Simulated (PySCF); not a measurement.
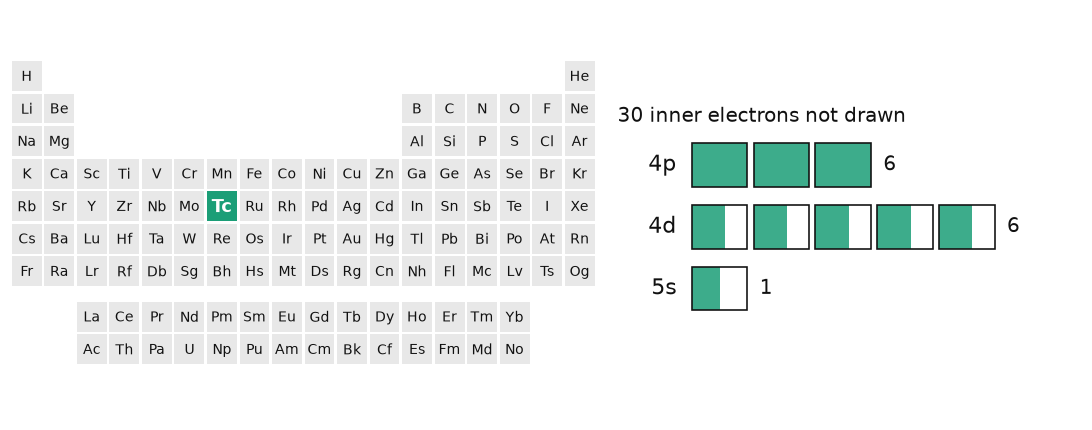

Fig. 1: Left, the place of technetium in the periodic table; right, the outer shells of the nominal configuration: a box for each of the 2l + 1 orbitals, shaded by the share of the shell that is filled, with the electron count at the right.

# Atomic calculation, with input and output: Tc

System: Tc, configuration 1s2 2s2 2p6 3s2 3p6 3d10 4s2 4p6 4d6 5s1, multiplicity 4.
Method: unrestricted PBE0, aug-cc-pwCVTZ-PP with ECP28, scalar-relativistic core potential (PySCF).

**The input**
```python
from pyscf import gto, scf, dft, mp, cc
mol = gto.M(atom="Tc 0 0 0", charge=0, spin=3, symmetry="D2h",
            basis="aug-cc-pwCVTZ-PP",
            ecp="aug-cc-pwCVTZ-PP")
mf = dft.UKS(mol, xc="PBE0")
mf.irrep_nelec = {'Ag': (3, 2), 'B1g': (1, 1), 'B2g': (1, 0), 'B3g': (1, 0), 'B1u': (1, 1), 'B2u': (1, 1), 'B3u': (1, 1)}
mf.kernel()
```

The script is an equivalent of what the driver set up; the driver started from orbitals of its own, so the log can be shorter than this script's would be, and it computed the properties (radii, ⟨L²⟩, response) afterwards. It held the occupations shell by shell, which the script's counts by irreducible representation don't always enforce.

**Output (extracts)**
```
damping factor = 0
level_shift factor = 0
DIIS = <class 'pyscf.scf.diis.CDIIS'>
diis_start_cycle = 1
diis_space = 10
diis_damp = 0
SCF conv_tol = 1e-09
SCF conv_tol_grad = None
number electrons alpha = 9  beta = 6
XC functionals = PBE0
    C. Adamo and V. Barone.,  J. Chem. Phys. 110, 6158 (1999)
    M. Ernzerhof and G. E. Scuseria.,  J. Chem. Phys. 110, 5029 (1999)
cycle= 1 E= -80.3855342558622  delta_E= -0.00989  |g|= 0.0345  |ddm|= 0.242
cycle= 2 E= -80.3861124630116  delta_E= -0.000578  |g|= 0.03  |ddm|= 0.083
cycle= 3 E= -80.3865408613428  delta_E= -0.000428  |g|= 0.00715  |ddm|= 0.03
cycle= 4 E= -80.3866849158298  delta_E= -0.000144  |g|= 0.00346  |ddm|= 0.0268
cycle= 5 E= -80.3868267921448  delta_E= -0.000142  |g|= 0.0026  |ddm|= 0.0356
cycle= 6 E= -80.3870085937273  delta_E= -0.000182  |g|= 0.00127  |ddm|= 0.0884
cycle= 7 E= -80.3870164587574  delta_E= -7.87e-06  |g|= 0.000393  |ddm|= 0.0108
cycle= 8 E= -80.3870195627546  delta_E= -3.1e-06  |g|= 0.000129  |ddm|= 0.0114
cycle= 9 E= -80.3870196603256  delta_E= -9.76e-08  |g|= 1.54e-05  |ddm|= 0.00211
cycle= 10 E= -80.3870196622692  delta_E= -1.94e-09  |g|= 3.69e-06  |ddm|= 0.000236
cycle= 11 E= -80.3870196623003  delta_E= -3.1e-11  |g|= 5.46e-07  |ddm|= 4.41e-05
converged SCF energy = -80.3870196623003  <S^2> = 4.7579346  2S+1 = 4.475683
```

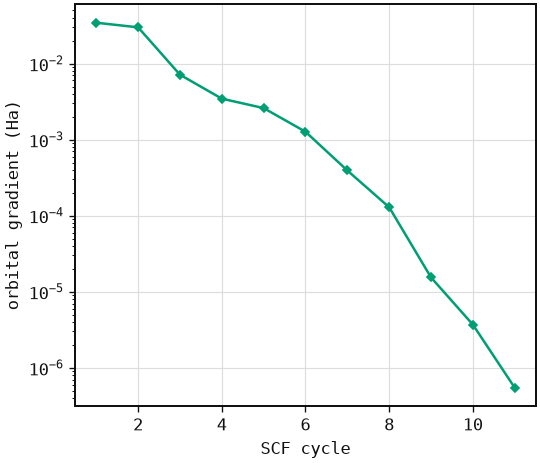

Fig. 2: Convergence: orbital gradient against the SCF cycle. The residual falls at every step. It goes from 0.035 to 5.5×10⁻⁷ in 11 steps.

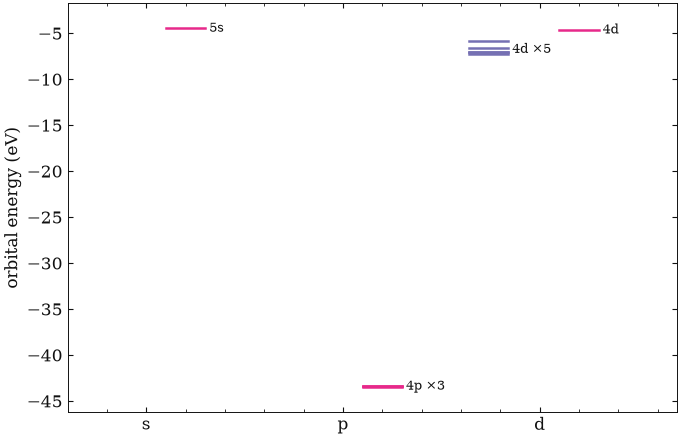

Fig. 3: Orbital energies of the mean field, from the top down to −43.5 eV, by angular momentum, α spin at the left of each column and β at the right; ×n counts the orbitals under one label. The highest filled orbital is 5s β at −4.47 eV, the lowest empty one s α at −3.28 eV.

**Results in brief**

| quantity | value |
| --- | --- |
| outcome | converged |
| total energy (valence electrons, under a core potential) | −80.387020 hartree |
| ⟨S²⟩ | 4.758 |
| ⟨L²⟩ | 6.33 |
| SCF iterations | 11 |
| hardware | 1 CPU thread, shared host |
| CPU time | 6.2 s (integrals apart) |

**Notes**

This is not the ground configuration of the species. ⟨S²⟩ is 4.76 where a pure state of this multiplicity has 3.75, so the determinant is spin-contaminated.
